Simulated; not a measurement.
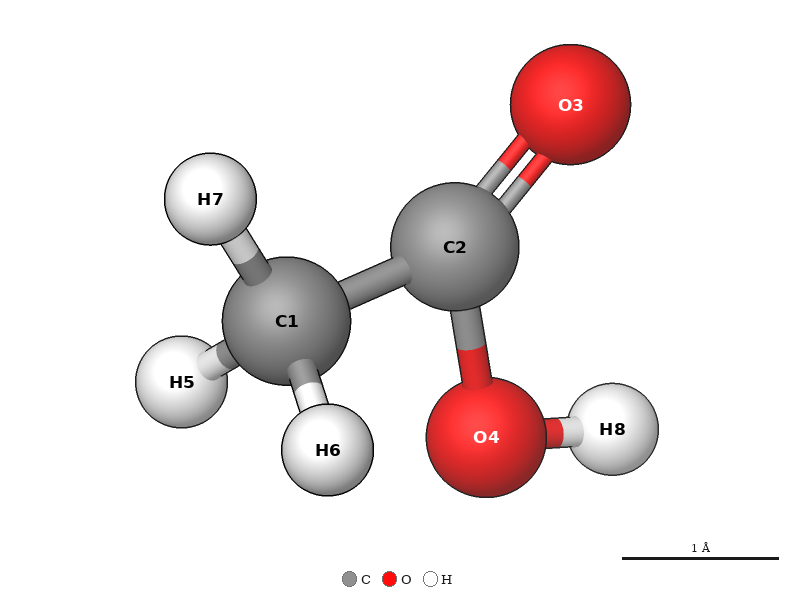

Source: calculation with the program.

Atoms carry their numbers in the input. Geometry: moved along internal coordinates away from the minimum.

Question: Describe the coordination of atom 4.

Answer: O4 has 2 neighbours (C2 at 1.35, H8 at 0.97 Å); the arrangement is bent.

Question: What is the geometry at C1?

Answer: C1 has 4 neighbours (C2 at 1.32, H5 at 1.09, H6 at 1.09, H7 at 1.09 Å); the arrangement is tetrahedral.

Cost: the PBE-D4/def2-TZVPP run behind this (8 atoms in its input) took 1.4 s (wall time) on 4 threads (processor not recorded). The program was a development build.
